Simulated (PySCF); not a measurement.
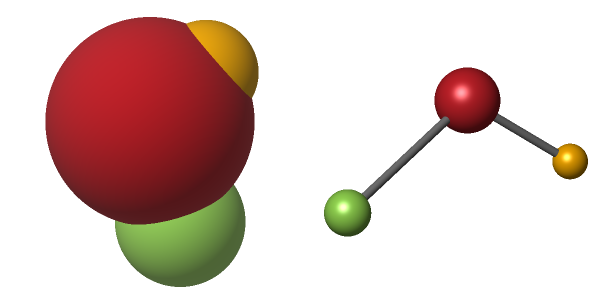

Both panels show the same species. Colours: lanthanum red, oxygen orange, bromine green.

The species is neutral and a spin singlet. Computed geometry: PBE0/def2-TZVP with core potentials optimisation.

### Which formula does it have?

LaBrO, 3 atoms: 1 lanthanum, 1 bromine and 1 oxygen.

### What is the point group of this geometry?

Cs.

The search tried a few shapes and spins; others may lie lower.

Cost: the run behind this (3 atoms in its input) took 26 s of wall time on 4 threads (processor not recorded).
